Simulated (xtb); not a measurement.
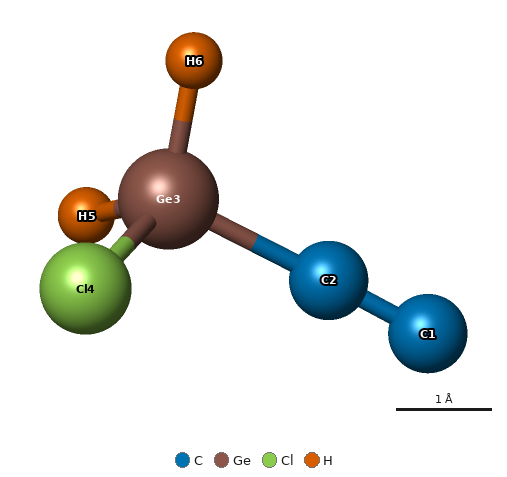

Fig. 1: The input geometry (ball-and-stick view, seen at a tilt; atoms are numbered from 1 in the order of the input). Sticks mark near contacts. Bond lengths as drawn: Cl–Ge 2.09 Å, C–C 1.20 Å, C–Ge 1.92 Å and Ge–H 1.51 Å.

**C₂H₂ClGe: calculation of the molecule and its ions**

The run: calculation of the molecule and its ions of C₂H₂ClGe, multiplicity 2, SMILES [C]#[C][GeH2][Cl]. Method and program: GFN2-xTB (xtb 6.7.1).

The geometry was optimised with GFN2-xTB.

### Input (geom.xyz)
```
6
C2H2ClGe
C      0.68380    -2.22066     1.02987
C      0.41961    -1.14740     0.56646
Ge    -0.05153     0.55095    -0.20018
Cl    -1.95557     0.36372    -1.03271
H      0.96326     0.87550    -1.27223
H     -0.05956     1.57789     0.90880
```

Hardware: 1 thread of Intel Xeon @ 2.50GHz (Skylake/Cascade Lake), 189 GiB of memory available, shared host.

Command:
```bash
xtb --gfn2 --acc 1000 --vipea --uhf 1 -P 1 -- geom.xyz | tee xtb.out
```

### Log
```
* xtb version 6.7.1
   ID    Z sym.   atoms
    1    6 C      1, 2
    2   32 Ge     3
    3   17 Cl     4
    4    1 H      5, 6

           -------------------------------------------------
          |                Calculation Setup                |
           -------------------------------------------------

          program call               : xtb --gfn2 --acc 1000 --vipea --uhf 1 -P 1 -- geom.xyz
          coordinate file            : geom.xyz
          omp threads                :                     1

           -------------------------------------------------
          |                 G F N 2 - x T B                 |
           -------------------------------------------------

      * Hamiltonian:
        H0-scaling (s, p, d)           1.850000    2.230000    2.230000
        zeta-weighting                 0.500000
      * Dispersion:
        s8                             2.700000
        a1                             0.520000
        a2                             5.000000
        s9                             5.000000
      * Repulsion:
        kExp                           1.500000    1.000000
        rExp                           1.000000
      * Coulomb:
        alpha                          2.000000
        third order                    shell-resolved
        anisotropic                    true
        a3                             3.000000
        a5                             4.000000
        cn-shift                       1.200000
        cn-exp                         4.000000
        max-rad                        5.000000

          ...................................................
          :                      SETUP                      :
          :.................................................:
          :  # basis functions                  30          :
          :  # atomic orbitals                  28          :
          :  # shells                           12          :
          :  # electrons                        21          :
          :  max. iterations                   250          :
          :  Hamiltonian                  GFN2-xTB          :
          :  restarted?                      false          :
          :  GBSA solvation                  false          :
          :  PC potential                    false          :
          :  electronic temp.          300.0000000     K    :
          :  accuracy                 1000.0000000          :
          :  -> integral cutoff          0.2000000E+02      :
          :  -> integral neglect         0.1000000E-04      :
          :  -> SCF convergence          0.1000000E-02 Eh   :
          :  -> wf. convergence          0.1000000E+00 e    :
          :  Broyden damping             0.4000000          :
          :  net charge                          0          :
          :  unpaired electrons                  1          :
          ...................................................

 iter      E             dE          RMSdq      gap      omega  full diag
   1    -11.5600900 -0.115601E+02  0.932E+00    3.93       0.0  T
   2    -11.3319094  0.228181E+00  0.102E+01    5.21       1.0  T
   3    -11.7232171 -0.391308E+00  0.405E+00    4.60       1.0  T
   4    -11.6545459  0.686712E-01  0.437E+00    5.17       1.0  T
   5    -11.7622058 -0.107660E+00  0.107E+00    4.96       1.0  T
   6    -11.7683260 -0.612024E-02  0.223E-01    4.89       1.0  T
   7    -11.7682993  0.267481E-04  0.179E-01    4.88       1.0  T
   8    -11.7683415 -0.422163E-04  0.387E-02    4.89       1.1  T

   *** convergence criteria satisfied after 8 iterations ***

         #    Occupation            Energy/Eh            Energy/eV
      -------------------------------------------------------------
         1        2.0000           -1.0660573             -29.0089
       ...           ...                  ...                  ...
         5        2.0000           -0.4813808             -13.0990
         6        2.0000           -0.4811105             -13.0917
         7        2.0000           -0.4519940             -12.2994
         8        2.0000           -0.4468766             -12.1601
         9        2.0000           -0.4367617             -11.8849
        10        2.0000           -0.4348253             -11.8322
        11        1.0000           -0.3903041             -10.6207 (HOMO)
        12                         -0.2104535              -5.7267 (LUMO)
        13                         -0.2068774              -5.6294
        14                         -0.1414295              -3.8485
        15                         -0.1248706              -3.3979
        16                         -0.0668189              -1.8182
       ...                                ...                  ...
        28                          1.1219112              30.5288
      -------------------------------------------------------------
                  HL-Gap            0.1798506 Eh            4.8940 eV
             Fermi-level           -0.3564427 Eh           -9.6993 eV

 SCC (total)                   0 d,  0 h,  0 min,  0.009 sec
 SCC setup                      ...        0 min,  0.000 sec (  1.416%)
 Dispersion                     ...        0 min,  0.000 sec (  0.604%)
 classical contributions        ...        0 min,  0.000 sec (  0.214%)
 integral evaluation            ...        0 min,  0.002 sec ( 18.742%)
 iterations                     ...        0 min,  0.004 sec ( 45.151%)
 molecular gradient             ...        0 min,  0.003 sec ( 31.391%)
 printout                       ...        0 min,  0.000 sec (  2.328%)

         :::::::::::::::::::::::::::::::::::::::::::::::::::::
         ::                     SUMMARY                     ::
         :::::::::::::::::::::::::::::::::::::::::::::::::::::
         :: total energy             -11.631246152016 Eh    ::
         :: gradient norm              0.000262843600 Eh/a0 ::
         :: HOMO-LUMO gap              4.893983388914 eV    ::
         ::.................................................::
         :: SCC energy               -11.768339577408 Eh    ::
         :: -> isotropic ES           -0.003855156634 Eh    ::
         :: -> anisotropic ES          0.002131465365 Eh    ::
         :: -> anisotropic XC          0.002987427585 Eh    ::
         :: -> dispersion             -0.003886052962 Eh    ::
         :: repulsion energy           0.137093425392 Eh    ::
         :: add. restraining           0.000000000000 Eh    ::
         :: total charge               0.000000000010 e     ::
         :::::::::::::::::::::::::::::::::::::::::::::::::::::

           -------------------------------------------------
          |        vertical delta SCC IP calculation        |
           -------------------------------------------------

 iter      E             dE          RMSdq      gap      omega  full diag
   1    -11.1704176 -0.111704E+02  0.378E+00    1.21       0.0  T
   2    -10.3411726  0.829245E+00  0.115E+01    0.12       1.0  T
   3    -11.2427158 -0.901543E+00  0.544E+00    0.32       1.0  T
   4    -11.2435921 -0.876367E-03  0.540E+00    0.33       1.0  T
   5    -11.2392216  0.437056E-02  0.540E+00    0.30       1.0  T
   6    -11.2322099  0.701168E-02  0.220E+00    0.47       1.0  T
   7    -11.2475902 -0.153804E-01  0.155E+00    0.33       1.0  T
   8    -11.2503218 -0.273154E-02  0.135E+00    0.24       1.0  T
   9    -11.2499143  0.407484E-03  0.122E+00    0.25       1.0  T
  10    -11.2506538 -0.739491E-03  0.907E-01    0.23       1.0  T
  11    -11.2502221  0.431689E-03  0.411E-01    0.20       1.0  T
     SCC iter.                  ...        0 min,  0.005 sec
     gradient                   ...        0 min,  0.003 sec
------------------------------------------------------------------------
empirical IP shift (eV):    4.8455
delta SCC IP (eV):    9.2532
------------------------------------------------------------------------
           -------------------------------------------------
          |        vertical delta SCC EA calculation        |
           -------------------------------------------------

 iter      E             dE          RMSdq      gap      omega  full diag
   1    -11.8649065 -0.118649E+02  0.687E+00    4.77       0.0  T
   2    -11.9645488 -0.996423E-01  0.138E+01    3.52       1.0  T
   3    -11.9390831  0.254657E-01  0.144E+01    3.43       1.0  T
   4    -11.8718350  0.672481E-01  0.132E+01    3.17       1.0  T
   5    -12.0073778 -0.135543E+00  0.173E+00    4.35       1.0  T
   6    -12.0218741 -0.144963E-01  0.983E-01    4.04       1.0  T
   7    -12.0225491 -0.674910E-03  0.514E-01    4.10       1.0  T
   8    -12.0227736 -0.224554E-03  0.408E-01    4.00       1.0  T
     SCC iter.                  ...        0 min,  0.003 sec
     gradient                   ...        0 min,  0.003 sec
------------------------------------------------------------------------
empirical EA shift (eV):    4.8455
delta SCC EA (eV):    2.0779
------------------------------------------------------------------------
           -------------------------------------------------
          |                Property Printout                |
           -------------------------------------------------

    * Orbital Energies and Occupations

         #    Occupation            Energy/Eh            Energy/eV
      -------------------------------------------------------------
         1        2.0000           -0.8991933             -24.4683
         2        2.0000           -0.4375555             -11.9065
         3        2.0000           -0.3476846              -9.4610
         4        2.0000           -0.2956260              -8.0444
         5        2.0000           -0.2938962              -7.9973
         6        2.0000           -0.2835185              -7.7149
         7        2.0000           -0.2658780              -7.2349
         8        2.0000           -0.2369463              -6.4476
         9        2.0000           -0.1473849              -4.0105
        10        2.0000           -0.1472758              -4.0076
        11        2.0000           -0.1175374              -3.1984 (HOMO)
        12                          0.0294655               0.8018 (LUMO)
        13                          0.0581878               1.5834
        14                          0.0686571               1.8683
        15                          0.1155293               3.1437
        16                          0.1569565               4.2710
        17                          0.1584928               4.3128
        18                          0.1868810               5.0853
        19                          0.1871115               5.0916
        20                          0.1956614               5.3242
        21                          0.2146139               5.8399
        22                          0.2564367               6.9780
       ...                                ...                  ...
        28                          1.3957124              37.9793
      -------------------------------------------------------------
                  HL-Gap            0.1470029 Eh            4.0002 eV
             Fermi-level           -0.0440359 Eh           -1.1983 eV

     #   Z          covCN         q      C6AA      α(0)
     1   6 C        0.983    -0.383    50.219    11.904
     2   6 C        1.875    -0.188    36.587     9.770
     3  32 Ge       3.584     0.192   168.691    23.360
     4  17 Cl       0.818    -0.342   110.076    16.050
     5   1 H        0.935    -0.136     7.001     4.137
     6   1 H        0.935    -0.136     7.005     4.138

 Mol. C6AA /au·bohr⁶  :       1748.940869
 Mol. C8AA /au·bohr⁸  :      78840.685431
 Mol. α(0) /au        :         69.358532

Wiberg/Mayer (AO) data.
largest (>0.10) Wiberg bond orders for each atom

 ---------------------------------------------------------------------------
     #   Z sym  total        # sym  WBO       # sym  WBO       # sym  WBO
 ---------------------------------------------------------------------------
     1   6 C    3.020 --     2 C    2.743     3 Ge   0.216
     2   6 C    3.901 --     1 C    2.743     3 Ge   1.001
     3  32 Ge   3.862 --     2 C    1.001     4 Cl   0.984     5 H    0.830
                             6 H    0.830     1 C    0.216
     4  17 Cl   1.127 --     3 Ge   0.984
     5   1 H    0.983 --     3 Ge   0.830
     6   1 H    0.983 --     3 Ge   0.830
 ---------------------------------------------------------------------------

Topologies differ in total number of bonds
Writing topology from bond orders to xtbtopo.mol

molecular dipole:
                 x           y           z       tot (Debye)
 q only:        0.368       1.350      -0.259
   full:        0.035       2.475      -0.776       6.594
molecular quadrupole (traceless):
                xx          xy          yy          xz          yz          zz
 q only:        0.771       4.330      -4.165      -4.440       5.690       3.394
  q+dip:        0.071       5.814      -4.335      -6.272       7.144       4.264
   full:        1.850       6.865      -6.897      -6.442       8.909       5.047

           -------------------------------------------------
          | TOTAL ENERGY              -11.885678253091 Eh   |
          | GRADIENT NORM               0.129987751990 Eh/α |
          | HOMO-LUMO GAP               4.000151896470 eV   |
           -------------------------------------------------

------------------------------------------------------------------------
------------------------------------------------------------------------
 total:
 *  cpu-time:     0 d,  0 h,  0 min,  0.046 sec
 * ratio c/w:     0.992 speedup
 SCF:
 *  cpu-time:     0 d,  0 h,  0 min,  0.026 sec
 * ratio c/w:     0.986 speedup
```

### Standard error
```
normal termination of xtb
```

### Summary

```json
{"quantity": "outcome", "value": "converged"}
{"quantity": "electrons treated", "value": "21"}
{"quantity": "total energy", "value": "−11.631246 hartree"}
{"quantity": "dispersion energy", "value": "−0.003886 hartree"}
{"quantity": "basis functions", "value": "30"}
{"quantity": "peak memory", "value": "0.072 GiB"}
```

### Remarks

Settings chosen away from the usual ones: method = gfn2-xtb; task = vipea; x = {"accuracy": 1000}; geo = {"prev": "A"}. These settings are looser than, or depart from, a standard set-up, so the numbers are not reference values for this system. The record of the run, not the program, notes: no spin polarisation: high-spin states lie too high.
